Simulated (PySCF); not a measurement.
## NMR shielding calculation of C$_{6}$H$_{8}$O$_{2}$S

System: C$_{6}$H$_{8}$O$_{2}$S.
Method: GIAO PBE0/pcSseg-1 NMR shielding, non-relativistic, gas phase (PySCF 2.14.0).

The geometry comes from this level: GFN2-xTB. Figures and captions count atoms from 1; the log counts them from 0 in places.

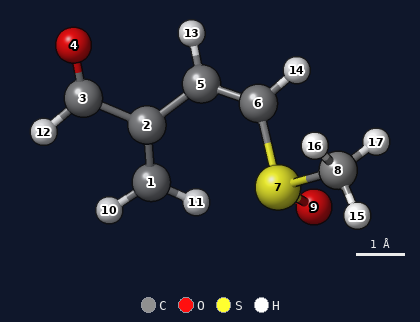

The structure as given in the input (ball-and-stick view, seen at a tilt; atoms are numbered from 1 in the order of the input).

Results in brief

| quantity | value |
| --- | --- |
| outcome | converged |
| total energy | −781.340706 hartree |
| HOMO | −6.82 eV |
| LUMO | −2.27 eV |
| dipole moment | 1.84 D |
| isotropic shielding, C | −9.4 to 138.9 ppm |
| isotropic shielding, O | −340.0 to 272.6 ppm |
| isotropic shielding, S | 189.6 ppm |
| isotropic shielding, H | 22.1 to 29.8 ppm |
| hardware | 1 CPU thread, shared host |
| wall time | 28 s |
| peak memory | 0.93 GiB |

Input
```
{"job": {"xc": "PBE0", "basis": "pcSseg-1", "kind": "nmr", "pop": false}, "charge": 0, "multiplicity": 1}
C     -1.740924    -1.159800    -0.368776
C     -1.668347     0.171905    -0.262303
C     -2.834038     0.931328     0.235964
O     -2.920114     2.130306     0.271994
C     -0.515348     0.968796    -0.675672
C      0.756594     0.617184    -0.547842
S      1.280738    -0.969315     0.188646
C      2.892533    -0.306304     0.795426
O      1.607450    -1.837061    -0.949038
H     -2.625560    -1.692687    -0.059865
H     -0.946814    -1.746340    -0.797306
H     -3.662318     0.284348     0.584702
H     -0.771862     1.943844    -1.075573
H      1.555344     1.252728    -0.896651
H      3.409207    -1.111995     1.307324
H      2.689751     0.505385     1.485034
H      3.486709     0.029708    -0.047578
```

The first line tells a small driver script what to run in PySCF; the rest is the geometry in Å.

Launched with:
```bash
OMP_NUM_THREADS=1 python <driver script> task.json out
```

Log
```
coarse grid: 15272 points
cycle   1  E = -781.0102514357  dE =  1.640e+00  |g| = 1.133e+00  |ddm| = 4.026e+00
cycle   2  E = -779.8292187275  dE =  1.181e+00  |g| = 2.635e+00  |ddm| = 4.721e+00
cycle   3  E = -781.2446308513  dE = -1.415e+00  |g| = 2.682e-01  |ddm| = 3.945e+00
cycle   4  E = -781.2565315579  dE = -1.190e-02  |g| = 1.728e-01  |ddm| = 4.648e-01
cycle   5  E = -781.2617546366  dE = -5.223e-03  |g| = 7.024e-02  |ddm| = 2.111e-01
cycle   6  E = -781.2627451601  dE = -9.905e-04  |g| = 1.113e-02  |ddm| = 7.720e-02
cycle   7  E = -781.2627719777  dE = -2.682e-05  |g| = 3.388e-03  |ddm| = 1.364e-02
cycle   8  E = -781.2627744911  dE = -2.513e-06  |g| = 1.208e-03  |ddm| = 4.878e-03
final grid: 144392 points
cycle   9  E = -781.3406579818  dE = -1.254e-05  |g| = 1.499e-02  |ddm| = 3.672e-02
cycle  10  E = -781.3405427174  dE =  1.153e-04  |g| = 2.836e-02  |ddm| = 4.219e-02
cycle  11  E = -781.3407036395  dE = -1.609e-04  |g| = 3.066e-03  |ddm| = 2.983e-02
cycle  12  E = -781.3407055446  dE = -1.905e-06  |g| = 3.235e-04  |ddm| = 2.871e-03
cycle  13  E = -781.3407055638  dE = -1.919e-08  |g| = 1.945e-04  |ddm| = 6.040e-04
cycle  14  E = -781.3407055726  dE = -8.734e-09  |g| = 7.069e-05  |ddm| = 2.552e-04
cycle  15  E = -781.3407055736  dE = -9.959e-10  |g| = 1.670e-05  |ddm| = 8.028e-05
```

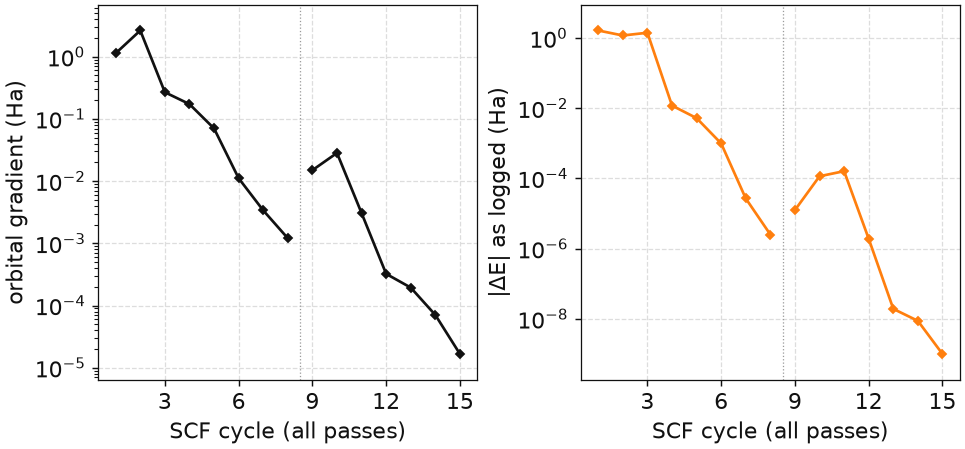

Convergence of the self-consistent field: orbital gradient and size of the energy change against the SCF cycle. The dotted line marks the change from a coarse to the final integration grid. The first 8 cycles use a coarse grid, the final grid takes over at cycle 9, and the field converges after 15 cycles in all.

```
converged SCF energy = -781.3407055736

GIAO shielding tensors (ppm)
atom      isotropic    diamagn.    paramagn.     s11        s22        s33       span
  0 C       37.062     254.953    -217.891    -74.105     20.082    165.209    239.313
  1 C       37.721     263.141    -225.419    -61.930     30.969    144.125    206.055
  2 C       -9.380     241.458    -250.838    -95.605    -14.179     81.642    177.247
  3 O     -340.016     400.583    -740.599   -969.501   -414.542    363.995   1333.496
  4 C       46.681     255.186    -208.505    -64.868     43.325    161.586    226.454
  5 C       32.677     265.470    -232.793    -68.079     48.062    118.048    186.128
  6 S      189.559    1054.773    -865.214     -2.347    112.385    458.638    460.985
  7 C      138.925     254.573    -115.647    108.345    124.548    183.882     75.537
  8 O      272.566     397.241    -124.675     86.473    250.774    480.449    393.976
  9 H       25.121      30.180      -5.058     22.363     25.492     27.509      5.146
 10 H       24.057      31.724      -7.667     20.244     23.160     28.767      8.523
 11 H       22.060      26.340      -4.280     20.496     21.533     24.151      3.655
 12 H       24.100      32.527      -8.427     21.766     23.081     27.452      5.686
 13 H       24.728      34.387      -9.659     20.905     24.702     28.577      7.672
 14 H       28.924      29.047      -0.123     25.753     27.035     33.985      8.232
 15 H       29.825      31.411      -1.586     26.353     27.711     35.412      9.059
 16 H       28.898      30.319      -1.422     26.075     27.815     32.803      6.728
```

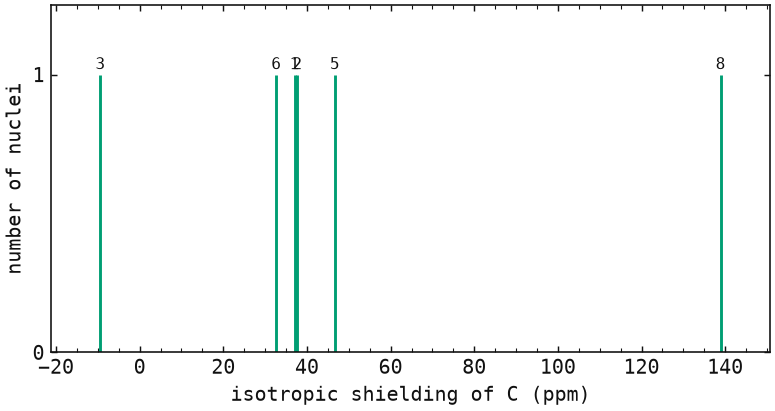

Isotropic shieldings of the carbon nuclei in this fixed geometry, labelled by atom number; shielding grows to the right, so chemical shift grows to the left. The least shielded is C3 (−9.4 ppm), the most shielded C8 (138.9 ppm).

Hardware: one thread of Arm Neoverse V1. The machine was shared with other jobs.
